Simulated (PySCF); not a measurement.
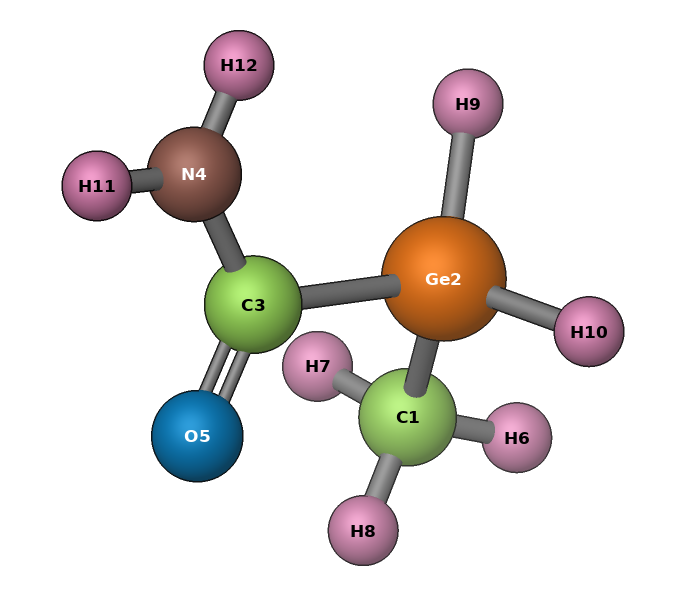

Computed geometry: PBE0-D3(BJ)/def2-SVP optimisation. No frequency run is at hand to confirm it as a minimum.

Give the bond lengths.

```json
{"bond": "C1–Ge2", "length (Å)": "1.943"}
{"bond": "C1–H6", "length (Å)": "1.099"}
{"bond": "C1–H7", "length (Å)": "1.099"}
{"bond": "C1–H8", "length (Å)": "1.100"}
{"bond": "Ge2–C3", "length (Å)": "2.000"}
{"bond": "Ge2–H9", "length (Å)": "1.548"}
{"bond": "Ge2–H10", "length (Å)": "1.540"}
{"bond": "C3–N4", "length (Å)": "1.355"}
{"bond": "C3–O5", "length (Å)": "1.215"}
{"bond": "N4–H11", "length (Å)": "1.015"}
{"bond": "N4–H12", "length (Å)": "1.010"}
```

The PBE0-D3(BJ)/def2-SVP geometry optimisation behind this (12 atoms in its input) took 75 s of wall time on one thread of Arm Neoverse V1, with a peak memory of 0.51 GiB. The host was shared with other jobs, which can slow a run.
